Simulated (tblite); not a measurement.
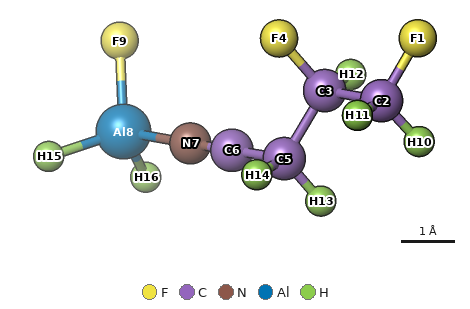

Fig. 1: The input geometry (ball-and-stick view, seen at a tilt; atoms are numbered from 1 in the order of the input). Sticks mark near contacts.

## C4H7AlF3N: geometry relaxation

The run: geometry relaxation of C4H7AlF3N. Method and program: GFN2-xTB geometry optimisation, gas phase (tblite 0.8.0).

It belongs to a series of runs on one base structure; here: CH2 inserted into a C-F bond.

**Input file**
```
{"job": {"kind": "relax", "xc": "GFN2-xTB", "basis": "xTB"}, "charge": 0, "multiplicity": 1}
F     -3.721200    -0.564400     0.938200
C     -2.954200    -0.281800    -0.178700
C     -1.473100    -0.188700     0.248500
F     -1.343400     0.834500     1.172600
C     -0.591900     0.100800    -0.959800
C      0.816200     0.144700    -0.573800
N      1.935100     0.182200    -0.261500
Al     3.735600     0.237900     0.255800
F      3.850100     0.155100     2.048200
H     -3.086900    -1.103600    -0.906400
H     -3.291600     0.669100    -0.621100
H     -1.180300    -1.151000     0.713100
H     -0.723300    -0.692900    -1.720800
H     -0.861200     1.078400    -1.422500
H      4.385300     1.600000    -0.267000
H      4.497100    -1.011400    -0.372500
```

The first line tells a small driver script what to run in tblite; the rest is the geometry in Å.

Run on 1 CPU thread, shared host.

Run as:
```bash
OMP_NUM_THREADS=1 python <driver script> task.json out
```

**Log**
```
step      E/eV     max force
  0    -826.60867    3.694
  1    -826.83064    5.649
  2    -826.96928    4.042
  3    -827.12201    0.737
  4    -827.14438    0.521
  5    -827.16554    0.328
  6    -827.17243    0.247
  7    -827.17965    0.242
  8    -827.18468    0.252
  9    -827.18911    0.186
 10    -827.19253    0.151
 11    -827.19611    0.200
 12    -827.20076    0.215
 13    -827.20609    0.176
 14    -827.21055    0.138
 15    -827.21321    0.113
 16    -827.21491    0.105
 17    -827.21621    0.078
 18    -827.21737    0.074
 19    -827.21870    0.086
 20    -827.21998    0.083
 21    -827.22094    0.071
 22    -827.22171    0.066
 23    -827.22261    0.068
 24    -827.22365    0.072
 25    -827.22451    0.060
 26    -827.22510    0.066
 27    -827.22568    0.070
 28    -827.22655    0.088
 29    -827.22774    0.098
 30    -827.22897    0.074
 31    -827.22989    0.087
 32    -827.23052    0.086
 33    -827.23111    0.068
 34    -827.23181    0.067
 35    -827.23257    0.075
 36    -827.23346    0.090
 37    -827.23460    0.108
 38    -827.23599    0.099
 39    -827.23737    0.089
 40    -827.23851    0.088
 41    -827.23943    0.074
 42    -827.24036    0.070
 43    -827.24128    0.068
 44    -827.24162    0.186
 45    -827.24234    0.076
 46    -827.24278    0.051
 47    -827.24327    0.040
 48    -827.24382    0.040
 49    -827.24424    0.051
 50    -827.24471    0.070
 51    -827.24514    0.048
 52    -827.24547    0.050
 53    -827.24576    0.053
 54    -827.24607    0.066
 55    -827.24650    0.051
 56    -827.24697    0.057
 57    -827.24738    0.065
 58    -827.24782    0.117
 59    -827.24873    0.118
 60    -827.24977    0.195
 61    -827.25326    0.209
 62    -827.25558    0.124
 63    -827.24548    0.789
 64    -827.25858    0.125
 65    -827.26058    0.112
 66    -827.25550    0.812
 67    -827.26545    0.119
 68    -827.26827    0.162
 69    -827.25946    0.930
 70    -827.27382    0.183
 71    -827.27656    0.210
 72    -827.27624    0.766
 73    -827.28484    0.220
 74    -827.28829    0.216
 75    -827.29593    0.730
 76    -827.30779    0.172
 77    -827.31686    0.176
 78    -827.32437    0.670
 79    -827.33834    0.138
 80    -827.34541    0.155
 81    -827.34577    0.535
 82    -827.35470    0.214
 83    -827.35743    0.215
 84    -827.36254    0.346
 85    -827.36739    0.147
 86    -827.37003    0.123
 87    -827.37445    0.131
 88    -827.37656    0.126
 89    -827.37935    0.125
 90    -827.38178    0.138
 91    -827.38435    0.117
 92    -827.38606    0.079
 93    -827.38695    0.062
 94    -827.38772    0.094
 95    -827.38863    0.103
 96    -827.38982    0.074
 97    -827.39091    0.057
 98    -827.39167    0.054
 99    -827.39225    0.055
100    -827.39301    0.055
101    -827.39383    0.066
102    -827.39444    0.056
103    -827.39478    0.037
104    -827.39500    0.042
105    -827.39518    0.081
106    -827.39533    0.128
107    -827.39557    0.042
108    -827.39590    0.071
109    -827.39610    0.074
110    -827.39627    0.045
111    -827.39637    0.029
112    -827.39650    0.043
113    -827.39665    0.057
114    -827.39684    0.048
115    -827.39701    0.024
116    -827.39716    0.029
117    -827.39732    0.043
118    -827.39748    0.039
119    -827.39763    0.028
120    -827.39772    0.021
121    -827.39780    0.023
122    -827.39786    0.024
123    -827.39796    0.024
124    -827.39809    0.029
125    -827.39822    0.023
126    -827.39834    0.023
127    -827.39843    0.022
128    -827.39853    0.025
129    -827.39868    0.031
130    -827.39890    0.038
131    -827.39920    0.040
132    -827.39955    0.040
133    -827.39988    0.043
134    -827.40019    0.045
135    -827.40050    0.055
136    -827.40089    0.059
137    -827.40145    0.057
138    -827.40219    0.084
139    -827.40304    0.089
140    -827.40385    0.107
141    -827.40459    0.126
142    -827.40567    0.069
143    -827.40698    0.093
144    -827.40805    0.081
145    -827.40975    0.098
146    -827.41136    0.074
147    -827.41132    0.210
148    -827.41373    0.121
149    -827.41452    0.106
150    -827.41606    0.086
151    -827.41666    0.045
152    -827.41720    0.050
153    -827.41750    0.036
154    -827.41770    0.048
155    -827.41790    0.031
156    -827.41810    0.029
157    -827.41827    0.042
158    -827.41842    0.044
159    -827.41855    0.031
160    -827.41865    0.021
161    -827.41877    0.025
162    -827.41899    0.043
163    -827.41936    0.056
164    -827.41991    0.057
165    -827.42054    0.071
166    -827.42117    0.100
167    -827.42173    0.090
168    -827.42226    0.066
169    -827.42289    0.061
170    -827.42361    0.061
171    -827.42421    0.130
172    -827.42459    0.100
173    -827.42512    0.072
174    -827.42555    0.047
175    -827.42606    0.050
176    -827.42668    0.053
177    -827.42726    0.060
178    -827.42772    0.051
179    -827.42797    0.040
180    -827.42816    0.043
181    -827.42836    0.044
182    -827.42858    0.044
183    -827.42882    0.041
184    -827.42902    0.029
185    -827.42921    0.032
186    -827.42947    0.040
187    -827.42979    0.045
188    -827.43032    0.060
189    -827.43090    0.063
190    -827.43136    0.093
191    -827.43151    0.061
192    -827.43186    0.038
193    -827.43196    0.062
194    -827.43204    0.026
195    -827.43212    0.015
196    -827.43219    0.034
197    -827.43225    0.039
198    -827.43229    0.032
199    -827.43233    0.017
200    -827.43240    0.016
201    -827.43248    0.041
202    -827.43259    0.062
203    -827.43275    0.079
204    -827.43299    0.088
205    -827.43334    0.097
206    -827.43367    0.074
207    -827.43410    0.107
208    -827.43481    0.065
209    -827.43571    0.080
210    -827.43641    0.064
211    -827.43708    0.077
212    -827.43767    0.067
213    -827.43808    0.042
214    -827.43831    0.067
215    -827.43854    0.051
216    -827.43886    0.040
217    -827.43906    0.048
218    -827.43926    0.079
219    -827.43951    0.093
220    -827.43970    0.048
221    -827.43982    0.032
222    -827.43992    0.021
223    -827.43999    0.016
224    -827.44002    0.014
225    -827.44004    0.009
```

**Trajectory as extended XYZ (Å, eV, eV/Å), 7 of the 226 frames kept, from step=0 to step=225**
```
16
Properties=species:S:1:pos:R:3:forces:R:3 step=0 energy=-826.60867
F    -3.7212   -0.5644    0.9382    0.3680   0.1660  -0.8220
C    -2.9542   -0.2818   -0.1787   -0.0140  -0.1270   0.2900
C    -1.4731   -0.1887    0.2485   -0.5300  -0.0830   0.3680
F    -1.3434    0.8345    1.1726    0.0510  -0.5690  -0.4320
C    -0.5919    0.1008   -0.9598    1.0300   0.2740  -0.4880
C     0.8162    0.1447   -0.5738    0.7190   0.0780   0.1540
N     1.9351    0.1822   -0.2615   -2.7100  -0.0960  -0.7630
Al    3.7356    0.2379    0.2558    2.9650   0.0700   2.2020
F     3.8501    0.1551    2.0482   -0.5810   0.0690  -2.0140
H    -3.0869   -1.1036   -0.9064   -0.0480   0.2000   0.3200
H    -3.2916    0.6691   -0.6211   -0.0790  -0.1780   0.3090
H    -1.1803   -1.1510    0.7131   -0.0180   0.4630   0.2060
H    -0.7233   -0.6929   -1.7208    0.1040   0.2960   0.2930
H    -0.8612    1.0784   -1.4225    0.1920  -0.4520   0.3060
H     4.3853    1.6000   -0.2670   -0.7190  -0.2600   0.0400
H     4.4971   -1.0114   -0.3725   -0.7290   0.1480   0.0310
16
Properties=species:S:1:pos:R:3:forces:R:3 step=38 energy=-827.23599
F    -3.6639   -0.8274    0.8212    0.0250   0.0180  -0.0500
C    -2.9119   -0.2862   -0.1798   -0.0220  -0.0030  -0.0060
C    -1.4582   -0.1319    0.2703   -0.0250  -0.0100  -0.0300
F    -1.3511    0.9745    1.0746    0.0060  -0.0890  -0.0160
C    -0.5433    0.0768   -0.9515    0.0790   0.0100  -0.0080
C     0.8305    0.1325   -0.5483   -0.0060   0.0150  -0.0380
N     1.9232    0.1679   -0.2143    0.0060   0.0100   0.0080
Al    3.8752    0.2242    0.2968    0.0310  -0.0010  -0.0430
F     3.6895    0.1280    1.9380   -0.0080  -0.0130   0.0330
H    -2.9795   -0.9652   -1.0370   -0.0410   0.0080   0.0310
H    -3.3356    0.6939   -0.4254   -0.0500  -0.0320   0.0370
H    -1.1499   -1.0025    0.8668   -0.0010   0.0980   0.0100
H    -0.6626   -0.7405   -1.6690   -0.0080   0.0280   0.0490
H    -0.8065    1.0252   -1.4349    0.0380  -0.0430   0.0140
H     4.2249    1.6119   -0.2858   -0.0040  -0.0420  -0.0030
H     4.3115   -1.0723   -0.4293   -0.0200   0.0490   0.0120
16
Properties=species:S:1:pos:R:3:forces:R:3 step=75 energy=-827.29593
F    -3.1360   -1.6300    0.2167    0.1350   0.6910  -0.1910
C    -2.9335   -0.3112   -0.1551   -0.2830  -0.1770   0.0620
C    -1.5092    0.1256    0.2193   -0.0230   0.0700   0.0860
F    -1.5409    1.4737    0.5163   -0.0610  -0.2400   0.0420
C    -0.4901   -0.0573   -0.9186   -0.0290   0.0470  -0.0100
C     0.8288    0.1845   -0.4121    0.3460   0.0300  -0.0560
N     1.8667    0.4133    0.0191   -0.2870  -0.0520  -0.1690
Al    3.8668    0.1653    0.2928   -0.0120   0.0940  -0.0420
F     3.7559   -0.0510    1.9333    0.0430  -0.0520  -0.0570
H    -3.1207   -0.2510   -1.2454    0.0480  -0.0120   0.4260
H    -3.6644    0.3232    0.3958    0.3390  -0.4270  -0.2430
H    -1.1591   -0.4022    1.1219   -0.2300   0.1050  -0.0470
H    -0.5522   -1.0609   -1.3513    0.0270   0.0410   0.1130
H    -0.7140    0.6873   -1.6912    0.0860  -0.0490  -0.0530
H     4.5111    1.4739   -0.2142   -0.0600  -0.0250   0.0620
H     3.9832   -1.0745   -0.6348   -0.0400  -0.0450   0.0780
16
Properties=species:S:1:pos:R:3:forces:R:3 step=112 energy=-827.39650
F    -2.8174   -1.6739   -0.2319    0.0010  -0.0060   0.0090
C    -2.8972   -0.3129   -0.1613   -0.0070   0.0250   0.0190
C    -1.5297    0.2548    0.2318   -0.0040   0.0030   0.0100
F    -1.6481    1.6186    0.3042   -0.0070  -0.0080  -0.0040
C    -0.4626   -0.1136   -0.8133   -0.0070  -0.0010  -0.0010
C     0.8456    0.2891   -0.4017    0.0350   0.0100  -0.0010
N     1.8822    0.6418   -0.0662   -0.0240  -0.0230  -0.0270
Al    3.8169    0.1403    0.2547   -0.0010  -0.0020   0.0000
F     3.6724   -0.2223    1.8659   -0.0060   0.0120   0.0020
H    -3.2104    0.0541   -1.1443    0.0130   0.0020  -0.0050
H    -3.6462   -0.0547    0.5929   -0.0140  -0.0140   0.0020
H    -1.2355   -0.0975    1.2286   -0.0010   0.0030   0.0050
H    -0.4720   -1.1987   -0.9555    0.0140  -0.0050  -0.0060
H    -0.6971    0.3765   -1.7638    0.0040   0.0060  -0.0130
H     4.5893    1.4018   -0.1603    0.0050  -0.0030   0.0210
H     3.8023   -1.0945   -0.6874   -0.0030   0.0010  -0.0110
16
Properties=species:S:1:pos:R:3:forces:R:3 step=150 energy=-827.41606
F    -2.7199   -1.6835    0.0568    0.0210   0.0180   0.0040
C    -2.7832   -0.3200    0.0192   -0.0340   0.0180  -0.0180
C    -1.3788    0.2631    0.2088   -0.0420   0.0190  -0.0100
F    -1.5024    1.6282    0.2707   -0.0030  -0.0260   0.0060
C    -0.4703   -0.1122   -0.9749    0.0110  -0.0010  -0.0110
C     0.8652    0.3544   -0.7676    0.0840  -0.0070  -0.0110
N     1.9284    0.7458   -0.5923   -0.0530  -0.0380  -0.0090
Al    3.6333    0.1284    0.3317   -0.0320   0.0320   0.0270
F     2.8374   -0.3878    1.7011    0.0310   0.0150  -0.0070
H    -3.1992   -0.0361   -0.9559    0.0140  -0.0030   0.0660
H    -3.4480    0.0125    0.8236    0.0350  -0.0240  -0.0130
H    -0.9393   -0.0688    1.1590   -0.0200   0.0180  -0.0210
H    -0.4502   -1.2032   -1.0675    0.0000   0.0250  -0.0120
H    -0.8683    0.3259   -1.8970    0.0250  -0.0080   0.0190
H     4.5335    1.3731    0.4474   -0.0480  -0.0700  -0.0110
H     3.9543   -1.0107   -0.6707    0.0120   0.0300   0.0030
16
Properties=species:S:1:pos:R:3:forces:R:3 step=188 energy=-827.43032
F    -2.4647   -1.6834    0.2447    0.0080   0.0200  -0.0130
C    -2.6232   -0.3275    0.2005   -0.0070  -0.0140  -0.0080
C    -1.2484    0.3454    0.1289   -0.0070  -0.0070   0.0130
F    -1.4521    1.7011    0.1243    0.0160   0.0030   0.0020
C    -0.5007   -0.0601   -1.1569   -0.0140   0.0080   0.0070
C     0.8863    0.2666   -1.0509   -0.0420  -0.0180   0.0070
N     1.9926    0.5389   -0.9239    0.0260   0.0030   0.0030
Al    3.4171    0.0555    0.4455   -0.0440   0.0150  -0.0380
F     2.3431   -0.5699    1.5588    0.0160   0.0050  -0.0060
H    -3.2216   -0.0937   -0.6877    0.0070   0.0050   0.0230
H    -3.1544   -0.0214    1.1073    0.0210   0.0070  -0.0170
H    -0.6486    0.1075    1.0171   -0.0080  -0.0040   0.0000
H    -0.5962   -1.1421   -1.2881    0.0170  -0.0110  -0.0150
H    -0.9418    0.4541   -2.0167   -0.0010  -0.0050   0.0050
H     4.0249    1.4230    0.7904    0.0100   0.0040   0.0150
H     4.1803   -0.9849   -0.4008    0.0010  -0.0100   0.0220
16
Properties=species:S:1:pos:R:3:forces:R:3 step=225 energy=-827.44004
F    -2.5525   -1.6367    0.0723   -0.0010  -0.0080   0.0000
C    -2.5630   -0.2819    0.2450    0.0050  -0.0010   0.0060
C    -1.1334    0.2577    0.1413    0.0030   0.0020  -0.0030
F    -1.1962    1.6195    0.2793   -0.0020   0.0060   0.0000
C    -0.5144   -0.0811   -1.2305    0.0000   0.0000  -0.0030
C     0.8966    0.1315   -1.1855   -0.0050  -0.0040   0.0070
N     2.0265    0.3076   -1.0952    0.0070   0.0040  -0.0020
Al    3.2882    0.1217    0.4866    0.0010   0.0040  -0.0030
F     2.1208   -0.4044    1.5582   -0.0030   0.0000   0.0060
H    -3.2005    0.1465   -0.5358    0.0000   0.0040  -0.0060
H    -2.9812   -0.0705    1.2332   -0.0020   0.0000   0.0020
H    -0.5051   -0.1242    0.9561    0.0000  -0.0010  -0.0040
H    -0.7087   -1.1334   -1.4582    0.0010  -0.0040   0.0010
H    -0.9644    0.5490   -2.0038   -0.0060   0.0050   0.0000
H     3.7459    1.5791    0.6728    0.0000  -0.0030  -0.0010
H     4.2337   -0.9714   -0.0434    0.0010  -0.0030   0.0000
```

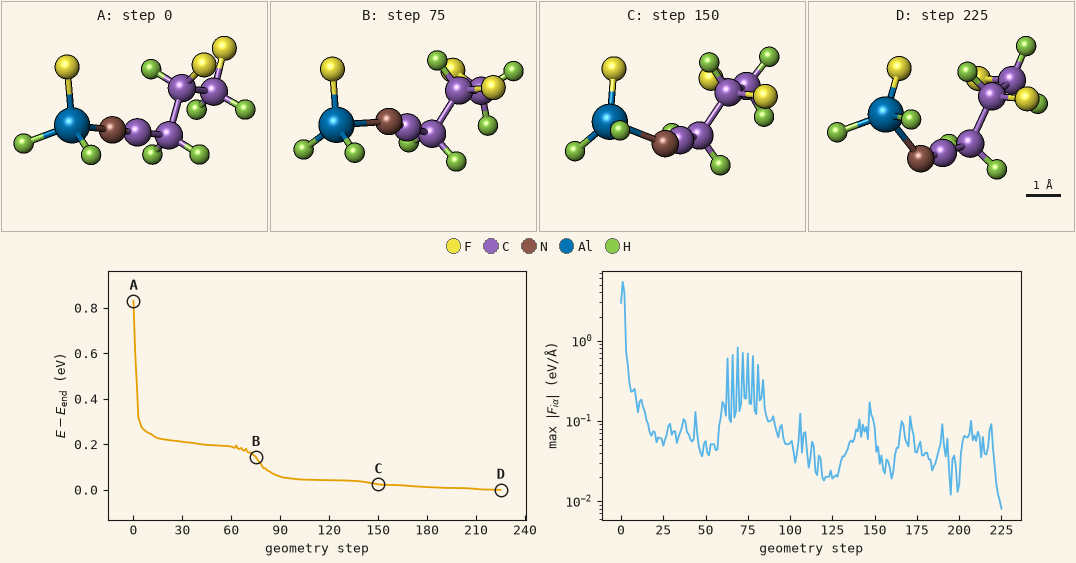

Fig. 2: Frames of the relaxation (ball-and-stick view, seen at a tilt) above the curves, on which the letters mark them (steps are counted from 0).

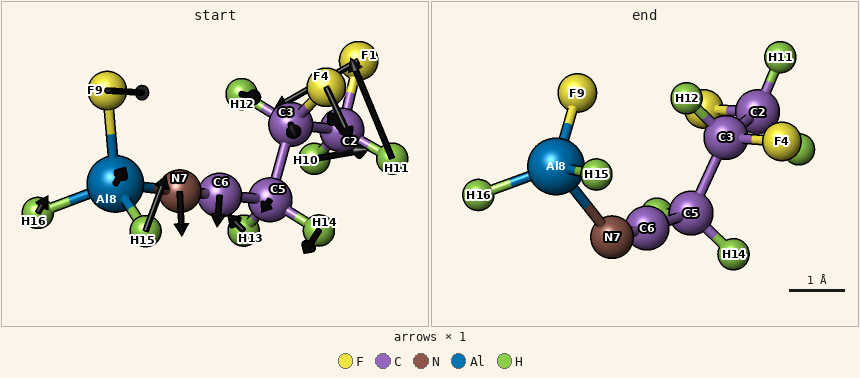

Fig. 3: Before (left) and after (right) the relaxation, at one scale (ball-and-stick view, seen at a tilt). The black arrows give the displacements, at true length. The largest move after the best rigid fit is that of H11, 2.04 Å. Largest moves by element: H 2.04 Å, F 1.89 Å, N 0.85 Å, C 0.62 Å, Al 0.51 Å. Among the contacts that change: N7–Al8 1.874 → 2.032 Å, Al8–F9 1.798 → 1.670 Å, Al8–H15 1.597 → 1.539 Å, Al8–H16 1.592 → 1.539 Å. Among the angles that change: C6–N7–Al8 179.5° → 131.2°, N7–Al8–F9 109.6° → 95.4°, H15–Al8–H16 110.2° → 122.1°. Over 225 geometry steps the energy falls by 0.831 eV. Largest force component: 3 eV/Å at the start, 0.008 eV/Å at the end. (Atoms are counted from 1 in the order of the input.)

**Results in brief**

```tsv
quantity	value
outcome	converged
total energy	−827.4400 eV
wall time	1.9 s
peak memory	0.18 GiB
```

Hardware used: one thread of Intel Xeon Platinum 8375C. The machine was shared with other jobs.
